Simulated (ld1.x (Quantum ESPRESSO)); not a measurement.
**La: generating and testing a PAW potential**

Task: generate the file, and judge it by its errors in other configurations, its logarithmic derivatives, its ghosts and its cutoff.

The numbers are computed with ld1.x (Quantum ESPRESSO) 7.5 (LDA (PW92), scalar-relativistic, spin-unpolarised reference atom).

**1. Starting point**

Typed settings, in words:

| Quantity | Value |
| --- | --- |
| element | lanthanum (La, Z = 57) |
| type | PAW |
| frozen core | [Kr] 4d10 |
| valence charge | 11 |
| reference configuration | 4f0 5s2 5p6 5d1 6s2 6p0 |
| partial waves | 5s (bound): rcut 2.75, rcutus 2.95 bohr; 6s (bound): rcut 2.75, rcutus 2.95 bohr; 5p (bound): rcut 2.85, rcutus 3.20 bohr; 6p (bound, empty): rcut 2.85, rcutus 3.20 bohr; 5d (bound): rcut 2.00, rcutus 2.65 bohr; 5d channel at 0.25 Ry: rcut 2.00, rcutus 2.65 bohr; 4f (bound, empty): rcut 1.00, rcutus 1.35 bohr; 4f channel at 0.95 Ry: rcut 1.00, rcutus 1.35 bohr |
| local potential | all-electron potential smoothed inside 2.15 bohr (lloc = -1) |
| core correction | not asked for |
| augmentation charge | PSQ, inside the norm-conserving radii |

The nodes and maxima of the atom's own shells, from an earlier all-electron run, set the scale for the radii.

All-electron outer shells of the reference configuration (LDA (PW92), scalar-relativistic, ld1.x):

```csv
shell,level (eV),outermost node (bohr),outermost maximum (bohr)
4p,-199.61,0.34,0.63
4d,-103.83,0.32,0.68
5s,-39.07,0.77,1.41
5p,-22.48,0.83,1.58
4f,-4.59,–,0.75
6s,-3.81,1.86,3.74
5d,-3.20,0.95,2.24
6p,-1.41,2.20,4.93
```

**2. Generating the potential**

Input file La.in:

```
 &input
   title='La', zed=57., rel=1, dft='PW', iswitch=3,
   config='[Xe] 4f0 5d1 6s2 6p0',
   nld=4, rlderiv=3.50, eminld=-5.0, emaxld=5.0, deld=0.02
 /
 &inputp
   pseudotype=3, lpaw=.true., tm=.true., lloc=-1, rcloc=2.15,
   nlcc=.false.,
   which_augfun='PSQ', rmatch_augfun_nc=.true.,
   file_pseudopw='La.UPF', file_wfcaegen='ae.wfc', file_wfcncgen='nc.wfc', file_beta='beta', file_chi='chi', file_wfcusgen='us.wfc'
 /
8
5S  1  0   2.00   0.00  2.75  2.95  0.0
6S  2  0   2.00   0.00  2.75  2.95  0.0
5P  2  1   6.00   0.00  2.85  3.20  0.0
6P  3  1   0.00   0.00  2.85  3.20  0.0
5D  3  2   1.00   0.00  2.00  2.65  0.0
5D  3  2   0.00   0.25  2.00  2.65  0.0
4F  4  3   0.00   0.00  1.00  1.35  0.0
4F  4  3   0.00   0.95  1.00  1.35  0.0
 &test
   configts(1)='4f0 5s2 5p6 5d1 6s2 6p0'
 /
```

Run with:

```bash
$ ld1.x < La.in > La.out
```

The output, La.out (without the banner and most projector matrices):

```text
     Program LD1 v.7.5
     --------------------------- All-electron run ----------------------------

     La
     scalar relativistic calculation

     atomic number is 57.00
     dft =PW   lsd =0 sic =0 latt =0  beta=0.20 tr2=1.0E-14
     Exchange-correlation= PW
                           (   1   4   0   0   0   0   0)
     mesh =1253 r(mesh) = 100.17801 a.u. xmin = -7.00 dx = 0.01250
     1 Ry =  13.60569312 eV, c = 137.03599908

     n l     nl                  e(Ry)          e(Ha)          e(eV)
     1 0     1S 1( 2.00)     -2845.2925     -1422.6463    -38712.1771
     2 0     2S 1( 2.00)      -453.0224      -226.5112     -6163.6834
     2 1     2P 1( 6.00)      -406.2309      -203.1155     -5527.0530
     3 0     3S 1( 2.00)       -96.8627       -48.4313     -1317.8841
     3 1     3P 1( 6.00)       -81.9197       -40.9598     -1114.5738
     4 0     4S 1( 2.00)       -19.5345        -9.7673      -265.7806
     4 1     4P 1( 6.00)       -14.6707        -7.3354      -199.6051
     3 2     3D 1(10.00)       -60.3926       -30.1963      -821.6837
     5 0     5S 1( 2.00)        -2.8717        -1.4359       -39.0715
     5 1     5P 1( 6.00)        -1.6521        -0.8261       -22.4784
     4 2     4D 1(10.00)        -7.6314        -3.8157      -103.8299
     4 3     4F 1( 0.00)        -0.3371        -0.1685        -4.5858
     5 2     5D 1( 1.00)        -0.2355        -0.1177        -3.2041
     6 0     6S 1( 2.00)        -0.2803        -0.1401        -3.8131
     6 1     6P 1( 0.00)        -0.1038        -0.0519        -1.4121

     final scf error:  8.3E-15 reached in  32 iterations

     Etot =  -16973.744028 Ry,   -8486.872014 Ha, -230939.552388 eV

     Ekin =   17950.571445 Ry,    8975.285722 Ha,  244229.966460 eV
     Encl =  -41090.180177 Ry,  -20545.090088 Ha, -559060.381856 eV
     Eh   =    6559.145881 Ry,    3279.572941 Ha,   89241.726009 eV
     Exc  =    -393.281177 Ry,    -196.640588 Ha,   -5350.863001 eV

     normalization and overlap integrals

     s(1S/1S) =  1.000000  <r> =   0.0251  <r2> =    0.0009  r(max) =   0.0161
     s(2S/2S) =  1.000000  <r> =   0.1075  <r2> =    0.0136  r(max) =   0.0914
     s(2P/2P) =  1.000000  <r> =   0.0943  <r2> =    0.0108  r(max) =   0.0729
     s(3S/3S) =  1.000000  <r> =   0.2856  <r2> =    0.0932  r(max) =   0.2610
     s(3P/3P) =  1.000000  <r> =   0.2835  <r2> =    0.0932  r(max) =   0.2546
     s(4S/4S) =  1.000000  <r> =   0.6546  <r2> =    0.4835  r(max) =   0.6108
     s(4P/4P) =  1.000000  <r> =   0.6936  <r2> =    0.5470  r(max) =   0.6341
     s(3D/3D) =  1.000000  <r> =   0.2601  <r2> =    0.0798  r(max) =   0.2111
     s(5S/5S) =  1.000000  <r> =   1.5537  <r2> =    2.7133  r(max) =   1.4112
     s(5P/5P) =  1.000000  <r> =   1.8038  <r2> =    3.6907  r(max) =   1.5792
     s(4D/4D) =  1.000000  <r> =   0.7681  <r2> =    0.6845  r(max) =   0.6750
     s(4F/4F) =  1.000000  <r> =   1.1763  <r2> =    1.8588  r(max) =   0.7460
     s(5D/5D) =  1.000000  <r> =   2.9966  <r2> =   10.8081  r(max) =   2.2411
     s(6S/6S) =  1.000000  <r> =   4.3746  <r2> =   21.6535  r(max) =   3.7414
     s(6P/6P) =  1.000000  <r> =   5.8926  <r2> =   39.6528  r(max) =   4.9256

     ------------------------ End of All-electron run ------------------------

     --------------------- Generating PAW atomic setup --------------------

      Generating local potential from pseudized AE potential:
      Matching radius rcloc =   2.1500

      Local pseudo, rcloc= 2.132 Estimated cut-off energy=     5.48 Ry

      Computing core charge for PAW:

       r > 1.14 : true rho core
       r < 1.14 : rho core = a sin(br)/r    a=  14.38  b=   2.38

      Integrated core pseudo-charge :   8.72
      Wfc-us  5S rcutus= 2.950  Estimated cut-off energy=     6.64 Ry
      Wfc-us  6S rcutus= 2.950  Estimated cut-off energy=    13.54 Ry
      Wfc-us  5P rcutus= 3.180  Estimated cut-off energy=     8.64 Ry
      Wfc-us  6P rcutus= 3.180  Estimated cut-off energy=    16.19 Ry
      Wfc-us  5D rcutus= 2.670  Estimated cut-off energy=    15.86 Ry
      Wfc-us  5D rcutus= 2.670  Estimated cut-off energy=    17.28 Ry
      Wfc-us  4F rcutus= 1.359  Estimated cut-off energy=    84.84 Ry
      Wfc-us  4F rcutus= 1.359  Estimated cut-off energy=    97.34 Ry

     Required augmentation: PSQ   radius:    3.200000

     Q pseudized with Bessel functions
     Expected ecutrho=     552.3908 due to l1=  3   l2=  3

     Estimated PAW energy = -444.933819 Ryd

     The PAW screened D coefficients
     2.93884     3.82277     0.00000     0.00000     0.00000     0.00000
     0.00000     0.00000
     3.82277     3.19630     0.00000     0.00000     0.00000     0.00000
     0.00000     0.00000
     0.00000     0.00000    -0.06917     1.02768     0.00000     0.00000
     0.00000     0.00000
     0.00000     0.00000     1.02768     0.84527     0.00000     0.00000
     0.00000     0.00000
     0.00000     0.00000     0.00000     0.00000     0.21603     0.17518
     0.00000     0.00000
     0.00000     0.00000     0.00000     0.00000     0.17518     0.14490
     0.00000     0.00000
     0.00000     0.00000     0.00000     0.00000     0.00000     0.00000
    -3.78955    -2.13206
     0.00000     0.00000     0.00000     0.00000     0.00000     0.00000
    -2.13206    -1.19647

     The PAW descreened D coefficients (US)
     2.81146     0.50038     0.00000     0.00000     0.00000     0.00000
     0.00000     0.00000
     0.50038    -0.13714     0.00000     0.00000     0.00000     0.00000
     0.00000     0.00000
     0.00000     0.00000     1.44358    -0.18452     0.00000     0.00000
     0.00000     0.00000
     0.00000     0.00000    -0.18452    -1.59771     0.00000     0.00000
     0.00000     0.00000
     0.00000     0.00000     0.00000     0.00000     0.24944     0.21292
     0.00000     0.00000
     0.00000     0.00000     0.00000     0.00000     0.21292     0.18393
     0.00000     0.00000
     0.00000     0.00000     0.00000     0.00000     0.00000     0.00000
     1.02121     1.13330
     0.00000     0.00000     0.00000     0.00000     0.00000     0.00000
     1.13330     1.02297

     ------------------- End of pseudopotential generation -------------------

     [... the all-electron block is printed once more ...]


     Computing logarithmic derivative in   3.49285
     Computing logarithmic derivative in   3.49285
     Computing the partial wave expansion
     R is outside the sphere for l=    0 j= 0.00
     R is outside the sphere for l=    0 j= 0.00
     R is outside the sphere for l=    1 j= 0.00
     R is outside the sphere for l=    1 j= 0.00
     R is outside the sphere for l=    2 j= 0.00
     R is outside the sphere for l=    2 j= 0.00
     R is outside the sphere for l=    3 j= 0.00
     R is outside the sphere for l=    3 j= 0.00

     ---------------------- Testing the pseudopotential ----------------------

     La
     scalar relativistic calculation

     atomic number is 57.00   valence charge is 11.00
     dft = SLA  PW   NOGX NOGC   lsd =0 sic =0 latt =0  beta=0.20 tr2=1.0E-14
     mesh =1253 r(mesh) = 100.17801 xmin = -7.00 dx = 0.01250

     n l     nl             e AE (Ry)        e PS (Ry)    De AE-PS (Ry)
     4 3     4F   1( 0.00)       -0.33705       -0.33703       -0.00003
     1 0     5S   1( 2.00)       -2.87171       -2.87168       -0.00002
     2 1     5P   1( 6.00)       -1.65214       -1.65212       -0.00002
     3 2     5D   1( 1.00)       -0.23550       -0.23549       -0.00001
     2 0     6S   1( 2.00)       -0.28026       -0.28025       -0.00000
     3 1     6P   1( 0.00)       -0.10379       -0.10379       -0.00000

     eps = 2.7E-16  iter =  6

     Etot =  -16973.744028 Ry,   -8486.872014 Ha, -230939.552388 eV
     Etotps =  -444.933819 Ry,    -222.466909 Ha,   -6053.632999 eV

     Ekin =     109.250762 Ry,      54.625381 Ha,    1486.432346 eV
     Encl =    -210.267726 Ry,    -105.133863 Ha,   -2860.838155 eV
     Ehrt =      49.364372 Ry,      24.682186 Ha,     671.636501 eV
     Ecxc =    -393.281227 Ry,    -196.640614 Ha,   -5350.863691 eV

     ---------------------- End of pseudopotential test ----------------------
```

Wall time 1.8 s (1 thread of Neoverse-V1, shared host). This counts the later configuration tests of the new file too.

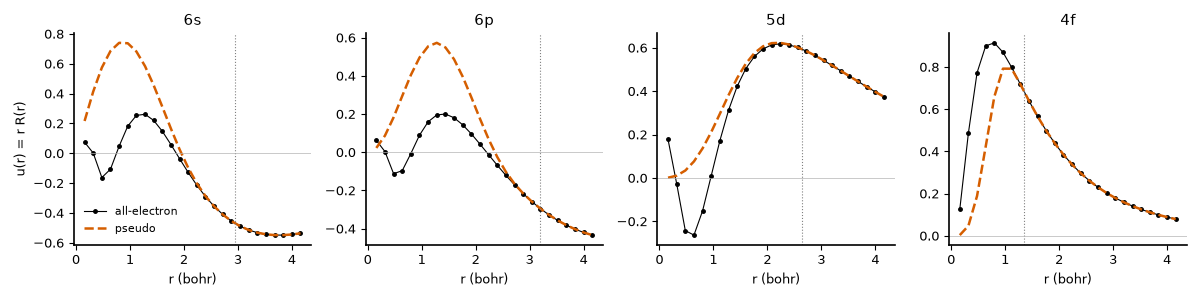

All-electron and pseudo partial waves (6s, 6p, 5d, 4f), with the matching radii dotted. The curves join 26 sampled radii, too few to resolve the innermost nodes.

**3. Testing the new file in other configurations**

Input file La.test.in:

```
 &input
   title='La', zed=57., rel=1, dft='PW', iswitch=2,
   config='[Xe] 4f0 5d1 6s2 6p0'
 /
 &test
   file_pseudo='La.UPF', nconf=10,
   configts(1)='4f0 5s2 5p6 5d1 6s2 6p0',
   configts(2)='4f0 5s2 5p6 5d1 6s1 6p0',
   configts(3)='4f0 5s2 5p6 5d1 6s0 6p0',
   configts(4)='4f0 5s2 5p6 5d0 6s0 6p0',
   configts(5)='4f0 5s1 5p6 5d1 6s2 6p0',
   configts(6)='4f1 5s2 5p6 5d0 6s1 6p0',
   configts(7)='4f1 5s2 5p6 5d0 6s2 6p0',
   configts(8)='4f0 5s2 5p5 5d1 6s2 6p0',
   configts(9)='4f0 5s2 5p6 5d1 6s2 6p0', lsdts(9)=1,
   configts(10)='4f0 5s2 5p6 5d1 6s1 6p0', lsdts(10)=1
 /
```

Run with:

```bash
$ ld1.x < La.test.in > La.test.out
```

La.test.out, the pseudopotential blocks:

```text
     ---------------------- Testing the pseudopotential ----------------------

     La
     scalar relativistic calculation

     atomic number is 57.00   valence charge is 11.00
     dft =SLA  PW   NOGX NOGC   lsd =0 sic =0 latt =0  beta=0.20 tr2=1.0E-14
     mesh =1253 r(mesh) = 100.17801 xmin = -7.00 dx = 0.01250

     n l     nl             e AE (Ry)        e PS (Ry)    De AE-PS (Ry)
     4 3     4F   1( 0.00)       -0.33705       -0.33703       -0.00003
     1 0     5S   1( 2.00)       -2.87171       -2.87168       -0.00002
     2 1     5P   1( 6.00)       -1.65214       -1.65212       -0.00002
     3 2     5D   1( 1.00)       -0.23550       -0.23549       -0.00001
     2 0     6S   1( 2.00)       -0.28026       -0.28025       -0.00000
     3 1     6P   1( 0.00)       -0.10379       -0.10379       -0.00000

     eps = 2.7E-16  iter =  6

     Etot =  -16973.744028 Ry,   -8486.872014 Ha, -230939.552388 eV
     Etotps =  -444.933819 Ry,    -222.466909 Ha,   -6053.632999 eV

     Ekin =     109.250762 Ry,      54.625381 Ha,    1486.432346 eV
     Encl =    -210.267726 Ry,    -105.133863 Ha,   -2860.838155 eV
     Ehrt =      49.364372 Ry,      24.682186 Ha,     671.636501 eV
     Ecxc =    -393.281227 Ry,    -196.640614 Ha,   -5350.863691 eV

     ---------------------- End of pseudopotential test ----------------------

     ---------------------- Testing the pseudopotential ----------------------

     La
     [...]
     n l     nl             e AE (Ry)        e PS (Ry)    De AE-PS (Ry)
     4 3     4F   1( 0.00)       -0.77062       -0.77139        0.00077
     1 0     5S   1( 2.00)       -3.30469       -3.30498        0.00029
     2 1     5P   1( 6.00)       -2.08300       -2.08327        0.00027
     3 2     5D   1( 1.00)       -0.63839       -0.63850        0.00011
     2 0     6S   1( 1.00)       -0.63195       -0.63194       -0.00000
     3 1     6P   1( 0.00)       -0.40821       -0.40843        0.00022

     eps = 3.2E-15  iter = 14

     Etot =  -16973.291436 Ry,   -8486.645718 Ha, -230933.394565 eV
     Etotps =  -444.481164 Ry,    -222.240582 Ha,   -6047.474316 eV
     dEtot_ae =       0.452592 Ry
     dEtot_ps =       0.452655 Ry,   Delta E=      -0.000063 Ry

     [...]
     ---------------------- End of pseudopotential test ----------------------

     ---------------------- Testing the pseudopotential ----------------------

     La
     [...]
     n l     nl             e AE (Ry)        e PS (Ry)    De AE-PS (Ry)
     4 3     4F   1( 0.00)       -1.27285       -1.27455        0.00170
     1 0     5S   1( 2.00)       -3.80499       -3.80524        0.00024
     2 1     5P   1( 6.00)       -2.57839       -2.57856        0.00017
     3 2     5D   1( 1.00)       -1.09235       -1.09231       -0.00003
     2 0     6S   1( 0.00)       -1.00565       -1.00549       -0.00016
     3 1     6P   1( 0.00)       -0.73131       -0.73277        0.00146

     eps = 9.4E-17  iter = 10

     Etot =  -16972.472149 Ry,   -8486.236074 Ha, -230922.247597 eV
     Etotps =  -443.661802 Ry,    -221.830901 Ha,   -6036.326332 eV
     dEtot_ae =       1.271879 Ry
     dEtot_ps =       1.272017 Ry,   Delta E=      -0.000138 Ry

     [...]
     ---------------------- End of pseudopotential test ----------------------
```

7 tests gave no usable energy difference (4f0 5s2 5p6 5d0 6s0 6p0; 4f0 5s1 5p6 5d1 6s2 6p0; 4f1 5s2 5p6 5d0 6s1 6p0; 4f1 5s2 5p6 5d0 6s2 6p0; others); the test run stopped with "negative rho".

The tests as a table, with energies relative to 4f0 5s2 5p6 5d1 6s2 6p0.

```csv
valence configuration,charge,ΔE all-electron (eV),error AE − PS (meV)
4f0 5s2 5p6 5d1 6s1 6p0,+1,6.158,-0.9
4f0 5s2 5p6 5d1 6s0 6p0,+2,17.305,-1.9
```

**4. Scattering by logarithmic derivatives**

Taken from the files of the generation run. The phase is arctan(r·u′/u) with u = r·R, unwrapped, with energies in Ry. A pole is an energy at which the radial function vanishes at the test radius. The pseudo phase is shifted by a multiple of π to meet the all-electron one at the reference energy. Levels narrower than the energy grid can be missing from the poles. Left out: p, where the overlap operator is not positive , so their phases aren't trusted. The last column is the largest difference on the grid between −1 and +1 Ry.

```tsv
channel	radius (bohr)	reference (Ry)	poles AE	poles PS	window around the reference with phases within 0.05 rad (Ry)	largest difference near zero (rad)
s	3.49	-0.28	-2.85, 1.50	-2.85, 1.49	below 3.0	0.001
d	3.49	-0.24	0.23, 4.15	0.23, 3.96	below 5.0	0.000
f	3.49	-0.34	-0.31, 2.36	-0.31, 2.36	below 4.0	0.000
```

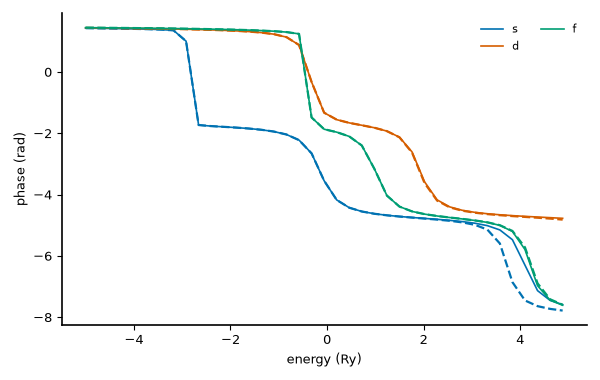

All-electron (solid) and pseudo (dashed) phases against energy.

**5. Cutoff and ghost test in a Bessel basis**

A separate test, outside the generator: the pseudo-atom's Hamiltonian at the reference potential is diagonalised in spherical Bessel functions j_l(qr) that vanish at 20 bohr, with q² up to the cutoff.

No cutoffs are read. The overlap operator is not positive in p (lowest eigenvalue -0.241), so the test is not defined there. The ghost test is not conclusive.

**6. Summary of results**

```
                                                quantity                                                     value
                                                 cutoffs                                            not determined
                                            bound ghosts                                            not determined
                            largest test error (AE − PS)  -1.9 meV, for 4f0 5s2 5p6 5d1 6s0 6p0 (7 tests unsolved)
largest phase difference near zero energy, channels read                                                 0.001 rad
         lowest eigenvalue of the overlap (Bessel basis)                                                -0.241 (p)
               density cutoff estimated by the generator                                                    552 Ry
```

In words: The overlap operator is not positive definite in p, so a plane-wave run would break down once the basis is large enough. The worst unpolarised test, 4f0 5s2 5p6 5d1 6s0 6p0, is off by 1.9 meV on 17.3 eV; by total energies transferability rates as very good where solved. The test run broke off, so later configurations gave nothing; the verdict rests on few tests. No cutoffs are read. Ghosts could not be judged. Near zero energy the phases of the channels with partial waves that could be evaluated agree within 0.001 rad. These are tests on the free atom; a crystal test is still owed.
